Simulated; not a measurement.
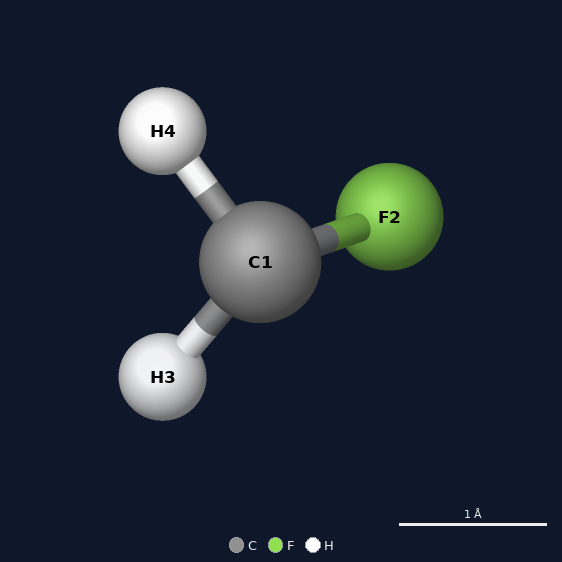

The view is orthographic, and the bar gives the scale. Charge −1, singlet. Computed geometry: PBE0-D4/def2-TZVPD optimisation. No frequency run is at hand to confirm it as a minimum.

Reconstruct the coordinates (Å) as seen: x to the right, y up, z towards the viewer, origin at the mean of the atomic positions.

```xyz
4
CH2F
C    0.11  -0.10   0.39
F    1.00   0.20  -0.77
H   -0.55  -0.89  -0.04
H   -0.55   0.79   0.41
```

Time and hardware: the PBE0-D4/def2-TZVPD relaxation behind this (4 atoms in its input) took 8 s of wall time on 2 threads (processor not recorded). The program was a development build.
